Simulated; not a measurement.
# Neighbours in GeSe₂, shell by shell

GeSe₂ in the cubic space group Fm3̄m, with a = 6.603 Å. This is the relaxed structure, by PBE.

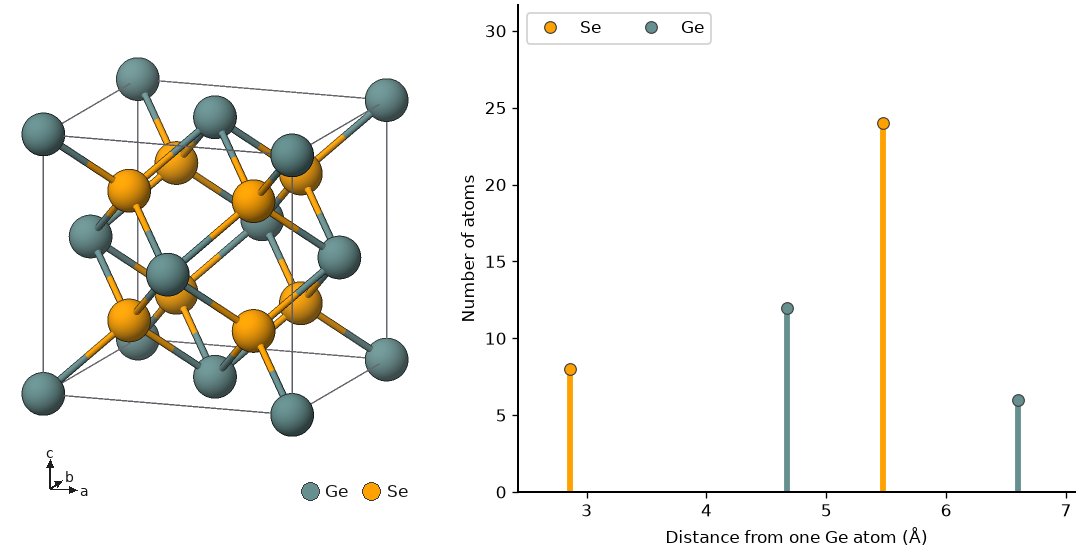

Counting outward from one Ge, the atoms come in shells: 8 Se at 2.86 Å, 12 Ge at 4.67 Å, 24 Se at 5.47 Å and 6 Ge at 6.60 Å. A pair distribution function has its peaks at these distances, each broadened by the atoms' motion. The nearest other Ge atoms lie 4.67 Å away, 1.63 times as far as the first shell.

```
distance (Å)  element  atoms
       2.859       Se      8
       4.669       Ge     12
       5.475       Se     24
       6.603       Ge      6
```

This arrangement was built for the calculation; it isn't taken from a measured crystal.

The run (cell relaxation, PBE, GeSe2, 3 atoms, k-mesh 12×12×12, cutoff 420 eV) took 7 s on 4 threads of Arm Neoverse V2, shared host.
